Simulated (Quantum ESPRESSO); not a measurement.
**Si (6H polytype, cell built by hand): band edges, effective masses and transport**

Wanted: the gap, valleys, effective masses and constant-relaxation-time transport of Si (6H polytype, cell built by hand).

Calculated with Quantum ESPRESSO 7.5; DFT PBEsol, scalar-relativistic, plane waves, GBRV ultrasoft pseudopotentials.

This is not the structure that Si takes at ambient pressure and room temperature (diamond type); it is a model or a phase of other conditions.

## Step 1: The starting structure

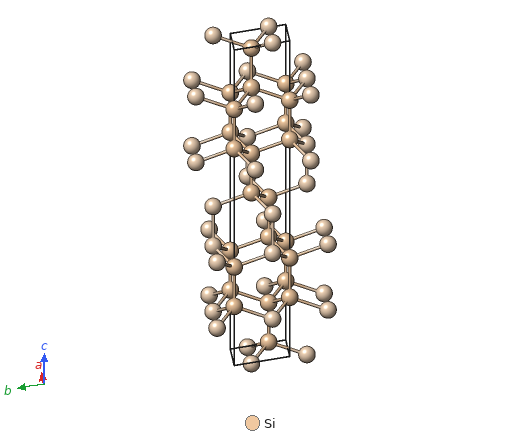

Start, viewed from a free direction; silicon light orange. Some periodic images of atoms are drawn too.

Structure file:

```cif
data_structure
_symmetry_space_group_name_H-M 'P 1'
_symmetry_Int_Tables_number 1
_cell_length_a 3.8400
_cell_length_b 3.8400
_cell_length_c 18.8121
_cell_angle_alpha 90.000
_cell_angle_beta 90.000
_cell_angle_gamma 120.000
_cell_volume 240.23
loop_
_atom_site_label
_atom_site_type_symbol
_atom_site_fract_x
_atom_site_fract_y
_atom_site_fract_z
_atom_site_occupancy
Si1 Si 0.00000 0.00000 0.68750 1
Si2 Si 0.33333 0.66667 0.85417 1
Si3 Si 0.66667 0.33333 0.02083 1
Si4 Si 0.00000 0.00000 0.18750 1
Si5 Si 0.66667 0.33333 0.35417 1
Si6 Si 0.33333 0.66667 0.52083 1
Si7 Si 0.00000 0.00000 0.81250 1
Si8 Si 0.33333 0.66667 0.97917 1
Si9 Si 0.66667 0.33333 0.14583 1
Si10 Si 0.00000 0.00000 0.31250 1
Si11 Si 0.66667 0.33333 0.47917 1
Si12 Si 0.33333 0.66667 0.64583 1
```

## Step 2: A first look on a coarse mesh

A coarse mesh with broad smearing shows cheaply whether there is a gap and how far the cell is from rest. The later settings follow from it.

File probe.in:

```
 &control
    calculation='scf',
    prefix='x',
    outdir='./tmp',
    pseudo_dir='./pseudo',
    tprnfor=.true.,
    tstress=.true.,
    verbosity='high',
 /
 &system
    ibrav=0,
    nat=12,
    ntyp=1,
    ecutwfc=40.0,
    ecutrho=240.0,
    occupations='smearing',
    smearing='gaussian',
    degauss=0.01,
 /
 &electrons
    conv_thr=1.0d-07,
    mixing_beta=0.7,
    electron_maxstep=100,
 /
ATOMIC_SPECIES
 Si     28.0850  Si.upf
CELL_PARAMETERS angstrom
     3.840000000    0.000000000    0.000000000
    -1.920000000    3.325538000    0.000000000
     0.000000000    0.000000000   18.812081000
ATOMIC_POSITIONS crystal
 Si     0.000000000   0.000000000   0.687500000
 Si     0.333333000   0.666667000   0.854167000
 Si     0.666667000   0.333333000   0.020833000
 Si     0.000000000   0.000000000   0.187500000
 Si     0.666667000   0.333333000   0.354167000
 Si     0.333333000   0.666667000   0.520833000
 Si     0.000000000   0.000000000   0.812500000
 Si     0.333333000   0.666667000   0.979167000
 Si     0.666667000   0.333333000   0.145833000
 Si     0.000000000   0.000000000   0.312500000
 Si     0.666667000   0.333333000   0.479167000
 Si     0.333333000   0.666667000   0.645833000
K_POINTS automatic
 6 6 1 0 0 0
```

Started as:

```console
OMP_NUM_THREADS=1 mpirun -n 4 pw.x -nk 4 -in probe.in > probe.out
```

The program printed:

```text
Program PWSCF v.7.5

     This program is part of the open-source Quantum ESPRESSO suite
     for quantum simulation of materials; please cite
         "P. Giannozzi et al., J. Phys.:Condens. Matter 21 395502 (2009);
         "P. Giannozzi et al., J. Phys.:Condens. Matter 29 465901 (2017);
         "P. Giannozzi et al., J. Chem. Phys. 152 154105 (2020);
     in publications or presentations arising from this work. More details at

     Message from routine setup:
     using ibrav=0 with symmetry is DISCOURAGED, use correct ibrav instead

     G-vector sticks info
     --------------------
     sticks:   dense  smooth     PW     G-vecs:    dense   smooth      PW
     Sum         859     583    163               101629    55505    8941

     Using Slab Decomposition

     bravais-lattice index     =            0
     lattice parameter (alat)  =       7.2565  a.u.
     unit-cell volume          =    1621.1626 (a.u.)^3
     number of atoms/cell      =           12
     number of atomic types    =            1
     number of electrons       =        48.00
     number of Kohn-Sham states=           29
     kinetic-energy cutoff     =      40.0000  Ry
     charge density cutoff     =     240.0000  Ry
     scf convergence threshold =      1.0E-07
     mixing beta               =       0.7000
     number of iterations used =            8  plain     mixing
     Exchange-correlation= SLA  PW   PSX  PSC
                           (   1   4  10   8   0   0   0)

     celldm(1)=   7.256548  celldm(2)=   0.000000  celldm(3)=   0.000000
     celldm(4)=   0.000000  celldm(5)=   0.000000  celldm(6)=   0.000000

     crystal axes: (cart. coord. in units of alat)
               a(1) = (   1.000000   0.000000   0.000000 )
               a(2) = (  -0.500000   0.866026   0.000000 )
               a(3) = (   0.000000   0.000000   4.898979 )

     reciprocal axes: (cart. coord. in units 2 pi/alat)
               b(1) = (  1.000000  0.577350 -0.000000 )
               b(2) = (  0.000000  1.154700  0.000000 )
               b(3) = (  0.000000 -0.000000  0.204124 )

     PseudoPot. # 1 for Si read from file:
     ./pseudo/Si.upf
     Pseudo is Ultrasoft + core correction, Zval =  4.0
     Using radial grid of  899 points,  6 beta functions with:
                l(1) =   0
                l(2) =   0
                l(3) =   1
                l(4) =   1
                l(5) =   2
                l(6) =   2
     Q(r) pseudized with  8 coefficients,  rinner =    0.900   0.900   0.900
                                                       0.900   0.900

     atomic species   valence    mass     pseudopotential
     Si                4.00    28.08500     Si( 1.00)

     24 Sym. Ops., with inversion, found (12 have fractional translation)

                                    s                        frac. trans.

      isym =  1     identity

 cryst.   s( 1) = (     1          0          0      )
                  (     0          1          0      )
                  (     0          0          1      )

 cart.    s( 1) = (  1.0000000  0.0000000  0.0000000 )
                  (  0.0000000  1.0000000  0.0000000 )
                  (  0.0000000  0.0000000  1.0000000 )

      isym =  2     180 deg rotation - cart. axis [0,0,1]

 cryst.   s( 2) = (    -1          0          0      )    f =(  0.0000000 )
                  (     0         -1          0      )       (  0.0000000 )
                  (     0          0          1      )       (  0.5000000 )

 cart.    s( 2) = ( -1.0000000  0.0000000  0.0000000 )    f =(  0.0000000 )
                  (  0.0000000 -1.0000000  0.0000000 )       (  0.0000000 )
                  (  0.0000000  0.0000000  1.0000000 )       (  2.4494897 )

      isym =  3     180 deg rotation - cart. axis [0,1,0]

 cryst.   s( 3) = (    -1          0          0      )    f =(  0.0000000 )
                  (     1          1          0      )       (  0.0000000 )
                  (     0          0         -1      )       (  0.5000000 )

 cart.    s( 3) = ( -1.0000000  0.0000000  0.0000000 )    f =(  0.0000000 )
                  (  0.0000000  1.0000000  0.0000000 )       (  0.0000000 )
                  (  0.0000000  0.0000000 -1.0000000 )       (  2.4494897 )

      isym =  4     180 deg rotation - cart. axis [1,0,0]

 cryst.   s( 4) = (     1          0          0      )
                  (    -1         -1          0      )
                  (     0          0         -1      )

 cart.    s( 4) = (  1.0000000  0.0000000  0.0000000 )
                  (  0.0000000 -1.0000000  0.0000000 )
                  (  0.0000000  0.0000000 -1.0000000 )

      isym =  5      60 deg rotation - cryst. axis [0,0,1]

 cryst.   s( 5) = (     1          1          0      )    f =(  0.0000000 )
                  (    -1          0          0      )       (  0.0000000 )
                  (     0          0          1      )       (  0.5000000 )

 cart.    s( 5) = (  0.5000000 -0.8660253  0.0000000 )    f =(  0.0000000 )
                  (  0.8660255  0.5000000  0.0000000 )       (  0.0000000 )
                  (  0.0000000  0.0000000  1.0000000 )       (  2.4494897 )

      isym =  6      60 deg rotation - cryst. axis [0,0,-1]

 cryst.   s( 6) = (     0         -1          0      )    f =(  0.0000000 )
                  (     1          1          0      )       (  0.0000000 )
                  (     0          0          1      )       (  0.5000000 )

 cart.    s( 6) = (  0.5000000  0.8660253  0.0000000 )    f =(  0.0000000 )
                  ( -0.8660255  0.5000000  0.0000000 )       (  0.0000000 )
                  (  0.0000000  0.0000000  1.0000000 )       (  2.4494897 )

      isym =  7     120 deg rotation - cryst. axis [0,0,1]

 cryst.   s( 7) = (     0          1          0      )
                  (    -1         -1          0      )
                  (     0          0          1      )

 cart.    s( 7) = ( -0.5000000 -0.8660253  0.0000000 )
                  (  0.8660255 -0.5000000  0.0000000 )
                  (  0.0000000  0.0000000  1.0000000 )

      isym =  8     120 deg rotation - cryst. axis [0,0,-1]

 cryst.   s( 8) = (    -1         -1          0      )
                  (     1          0          0      )
                  (     0          0          1      )

 cart.    s( 8) = ( -0.5000000  0.8660253  0.0000000 )
                  ( -0.8660255 -0.5000000  0.0000000 )
                  (  0.0000000  0.0000000  1.0000000 )

      isym =  9     180 deg rotation - cryst. axis [1,-1,0]

 cryst.   s( 9) = (     0         -1          0      )    f =(  0.0000000 )
[...]
7.6970   7.9370   8.1265   8.6642   8.6651

     occupation numbers
     1.0000   1.0000   1.0000   1.0000   1.0000   1.0000   1.0000   1.0000
     1.0000   1.0000   1.0000   1.0000   1.0000   1.0000   1.0000   1.0000
     1.0000   1.0000   1.0000   1.0000   1.0000   1.0000   1.0000   1.0000
     0.0000   0.0000   0.0000   0.0000   0.0000

          k = 0.0000 0.3849 0.0000 (  6906 PWs)   bands (ev):

    -4.5969  -4.2686  -4.2297  -3.2813  -3.2503  -2.2467  -0.9629  -0.1177
     0.0364   0.8754   0.9878   1.6331   1.8401   2.5785   2.7492   3.5482
     3.8233   3.8332   3.8587   4.4251   4.6184   4.6294   4.9135   5.2048
     6.7885   7.2123   7.2936   7.8116   7.8977

     occupation numbers
     1.0000   1.0000   1.0000   1.0000   1.0000   1.0000   1.0000   1.0000
[...]
0.0002   0.0000   0.0000   0.0000   0.0000

          k = 0.0000-0.5774 0.0000 (  6924 PWs)   bands (ev):

[...]
6.6776   7.0238   7.1249   7.3966   7.8244

     occupation numbers
[...]
0.0079   0.0000   0.0000   0.0000   0.0000

          k = 0.1667 0.2887 0.0000 (  6903 PWs)   bands (ev):

[...]
7.9703   8.4458   8.6135   9.0343   9.1069

     occupation numbers
[...]
0.0000   0.0000   0.0000   0.0000   0.0000

          k = 0.1667 0.4811 0.0000 (  6926 PWs)   bands (ev):

[...]
7.4554   7.9746   8.3613   8.6958   8.7220

     occupation numbers
[...]
1.0000   1.0000   1.0000   1.0000   1.0000   1.0000   1.0000   1.0000
     1.0000   1.0000   1.0000   1.0000   1.0000   1.0000   1.0000   1.0000
     0.0000   0.0000   0.0000   0.0000   0.0000

          k = 0.3333 0.5774 0.0000 (  6879 PWs)   bands (ev):

    -2.6300  -2.6300  -2.5717  -2.5614  -2.4729  -2.4729  -0.8666  -0.8666
    -0.7095  -0.6330  -0.4235  -0.4235   1.4511   1.4511   1.6847   2.1000
     2.3549   2.3549   3.1775   3.1775   3.3448   4.0152   4.1235   4.1235
     7.5700   7.5700   7.6219   9.4225   9.5243

     occupation numbers
     1.0000   1.0000   1.0000   1.0000   1.0000   1.0000   1.0000   1.0000
     1.0000   1.0000   1.0000   1.0000   1.0000   1.0000   1.0000   1.0000
     1.0000   1.0000   1.0000   1.0000   1.0000   1.0000   1.0000   1.0000
     0.0000   0.0000   0.0000   0.0000   0.0000

     the Fermi energy is     6.4453 ev

!    total energy              =    -114.71200148 Ry
     estimated scf accuracy    <       0.00000009 Ry
     smearing contrib. (-TS)   =      -0.00005249 Ry
     internal energy E=F+TS    =    -114.71194899 Ry

     The total energy is F=E-TS. E is the sum of the following terms:
     one-electron contribution =      30.56926554 Ry
     hartree contribution      =       6.62013689 Ry
     xc contribution           =     -51.16763846 Ry
     ewald contribution        =    -100.73371296 Ry

     convergence has been achieved in   8 iterations

     Forces acting on atoms (cartesian axes, Ry/au):

     atom    1 type  1   force =    -0.00000000   -0.00000000   -0.00577254
     atom    2 type  1   force =     0.00000000    0.00000000    0.00196563
     atom    3 type  1   force =    -0.00000000    0.00000000    0.00013001
     atom    4 type  1   force =    -0.00000000   -0.00000000   -0.00577254
     atom    5 type  1   force =     0.00000000   -0.00000000    0.00196563
     atom    6 type  1   force =     0.00000000    0.00000000    0.00013001
     atom    7 type  1   force =     0.00000000    0.00000000    0.00577254
     atom    8 type  1   force =     0.00000000    0.00000000   -0.00013001
     atom    9 type  1   force =    -0.00000000    0.00000000   -0.00196563
     atom   10 type  1   force =     0.00000000    0.00000000    0.00577254
     atom   11 type  1   force =     0.00000000    0.00000000   -0.00013001
     atom   12 type  1   force =    -0.00000000   -0.00000000   -0.00196563
     The non-local contrib.  to forces
     atom    1 type  1   force =     0.00000000    0.00000000   -0.00106596
     atom    2 type  1   force =     0.00000000   -0.00000000   -0.00619745
     atom    3 type  1   force =     0.00000000    0.00000000    0.00083000
     atom    4 type  1   force =     0.00000000    0.00000000   -0.00106596
[...]
The ionic contribution  to forces
[...]
The local contribution  to forces
[...]
The core correction contribution to forces
[...]
The Hubbard contrib.    to forces
[...]
The SCF correction term to forces
[...]
atom    5 type  1   force =    -0.00000000    0.00000000    0.00024082
     atom    6 type  1   force =     0.00000000   -0.00000000   -0.00005267
     atom    7 type  1   force =    -0.00000000    0.00000000    0.00018703
     atom    8 type  1   force =     0.00000000   -0.00000000    0.00005267
     atom    9 type  1   force =    -0.00000000    0.00000000   -0.00024082
     atom   10 type  1   force =     0.00000000   -0.00000000    0.00018703
     atom   11 type  1   force =    -0.00000000    0.00000000    0.00005267
     atom   12 type  1   force =     0.00000000   -0.00000000   -0.00024082

     Total force =     0.012199     Total SCF correction =     0.000619

     Computing stress (Cartesian axis) and pressure

          total   stress  (Ry/bohr**3)                   (kbar)     P=        0.19
  -0.00000814  -0.00000000   0.00000000           -1.20       -0.00        0.00
   0.00000000  -0.00000814   0.00000000            0.00       -1.20        0.00
   0.00000000   0.00000000   0.00002018            0.00        0.00        2.97

     kinetic stress (kbar)   2192.50     -0.00     -0.00
                               -0.00   2192.50     -0.00
                               -0.00     -0.00   2191.67

     local   stress (kbar)   -269.81      0.00      0.00
                                0.00   -269.81      0.00
                                0.00      0.00   -331.53

     nonloc. stress (kbar)   1941.22      0.00     -0.00
                                0.00   1941.22      0.00
                               -0.00     -0.00   1937.48

     hartree stress (kbar)    192.86     -0.00     -0.00
                               -0.00    192.86     -0.00
                               -0.00     -0.00    214.98

     exc-cor stress (kbar)    994.02      0.00     -0.00
                                0.00    994.02      0.00
                               -0.00      0.00    994.10

     corecor stress (kbar)  -1989.17     -0.00      0.00
                               -0.00  -1989.17     -0.00
                                0.00     -0.00  -1988.74

     ewald   stress (kbar)  -3062.82     -0.00      0.00
                               -0.00  -3062.82      0.00
                                0.00      0.00  -3014.99

     hubbard stress (kbar)      0.00      0.00      0.00
                                0.00      0.00      0.00
                                0.00      0.00      0.00

     DFT-D   stress (kbar)      0.00      0.00      0.00
[...]
XDM     stress (kbar)      0.00      0.00      0.00
[...]
dft-nl  stress (kbar)      0.00      0.00      0.00
                                0.00      0.00      0.00
                                0.00      0.00      0.00

     TS-vdW  stress (kbar)      0.00      0.00      0.00
                                0.00      0.00      0.00
                                0.00      0.00      0.00

     MDB     stress (kbar)      0.00      0.00      0.00
                                0.00      0.00      0.00
                                0.00      0.00      0.00

     3D-RISM stress (kbar)      0.00      0.00      0.00
                                0.00      0.00      0.00
                                0.00      0.00      0.00

     Writing all to output data dir ./tmp/x.save/ :
     XML data file, charge density, pseudopotentials, collected wavefunctions

   JOB DONE.
```

Elapsed: 16 s, on 4 MPI ranks of Arm Neoverse V1, shared host; peak memory 0.2 GiB.

A gap read on the k-mesh alone can miss the band edges.

This step gave:

```yaml
free_energy: -1560.7363 eV
energy_per_atom: -130.0613 eV
volume_per_atom: 20.02 Å³
pressure: 0.01900 GPa
gap_on_the_ground_state_mesh: 0.4493 eV
```

Force by atom:

```tsv
atom	x (eV/Å)	y (eV/Å)	z (eV/Å)	size
Si1	0.000	0.000	-0.148	0.148
Si2	0.000	0.000	0.051	0.051
Si3	0.000	0.000	0.003	0.003
Si4	0.000	0.000	-0.148	0.148
Si5	0.000	0.000	0.051	0.051
Si6	0.000	0.000	0.003	0.003
Si7	0.000	0.000	0.148	0.148
Si8	0.000	0.000	-0.003	0.003
Si9	0.000	0.000	-0.051	0.051
Si10	0.000	0.000	0.148	0.148
Si11	0.000	0.000	-0.003	0.003
Si12	0.000	0.000	-0.051	0.051
```

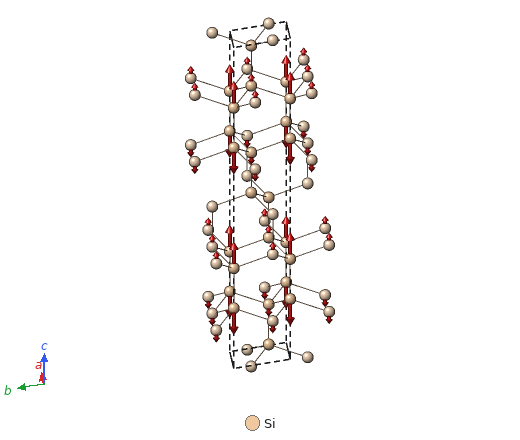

Force as arrows, the longest 0.148 eV/Å. Some periodic images of atoms are drawn too.

The cell starts near rest (0.0 GPa), and the mesh shows a gap of 0.45 eV.

[end of part 1 of 8]

[Launcher and loader lines and one remark on files are left out of these logs.]

[Logs are printed without paths, hosts, clocks, repeated set-up lines and the standing remarks that a program may print on its own settings, such as how far it seeks lower states.]

[Hosts, paths, dates, database ids (printed as entryN), source tags and the programs' standing remarks are cut or masked in the printed files.]
